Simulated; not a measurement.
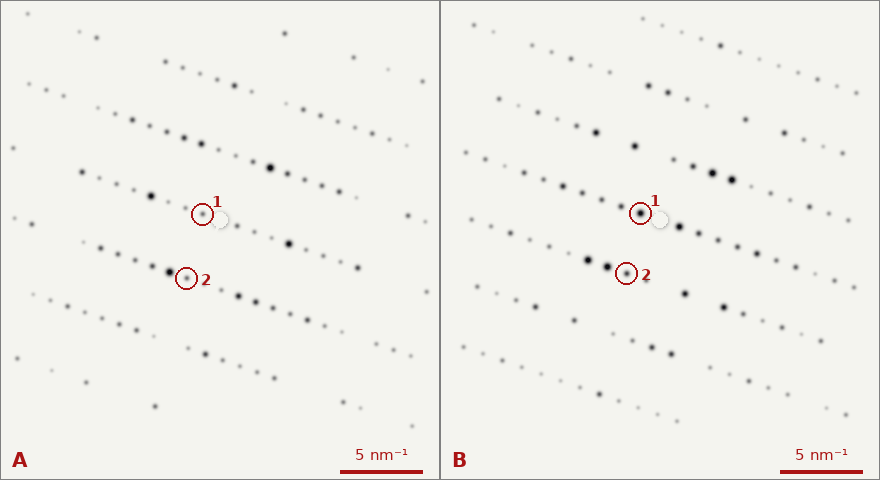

Kinematic electron diffraction patterns (200 kV, B = 0.5 Å², same scale) along [100] of the run's own cell, for the start and the end of one relaxation of Al2Si2C with DFT, PAW plane waves, r2scan. k mesh 8×8×8. The start is a generated model structure, and the relaxation ends in the nearest stationary point of its symmetry, not necessarily the ground state. Spot 1 is 0 0 -1 and spot 2 is 0 1 -1 in both.

Start structure:

```
Si Al C
1.0
     1.53005    2.65013    0.00000
    -1.53005    2.65013    0.00000
     0.00000   -1.76675    7.93379
Si Al C
2 2 1
Cartesian
  0.0000 1.7668 0.9679
  0.0000 1.7668 6.9659
  0.0000 0.0000 5.4743
  0.0000 3.5335 2.4595
  0.0000 0.0000 0.0000
```

### Which pattern belongs to the start structure, and which to the relaxed one?

B is the start: its cell gives d(1) = 7.934 Å, d(2) = 2.587 Å and an angle of 77.4°. A is the relaxed structure, with d(1) = 8.936 Å (+12.6 %), d(2) = 2.436 Å (-5.8 %) and 79.5°.

### Name reflections whose intensity changes strongly on relaxation.

0 2 6, 0 1 9, 0 0 9 fade out of sight; 0 1 3, 0 2 -4, 0 1 1 come into sight; 0 0 8 goes from 0.38 to 16 % of the strongest spot; 0 0 1 goes from 77 to 7 % of the strongest spot; 0 0 5 goes from 27 to 1.8 % of the strongest spot.

### Summarise the relaxation behind the change.

The volume changed by -1.6 % to 12.66 Å³ an atom; with the mean shift removed, the atoms moved by up to 0.57 Å relative to the cell; the space group stayed R-3m (No. 166); the free energy fell by 760 meV an atom. Relaxed cell: a = 2.860 Å, b = 2.860 Å, c = 9.087 Å, α = 99.05°, β = 99.05°, γ = 60.00°.

Timing: the run behind this (5 atoms in its input) took 73 s (wall time) on 2 threads of Intel Xeon Platinum 8375C (Ice Lake), with a peak memory of 0.61 GiB. Command: `dft run input.yaml --threads 2 --pin off --max-ram 2560MiB --backend cpu --events-out ev --progress --plain --runs-dir out`. The host was shared, and the program was a development build.
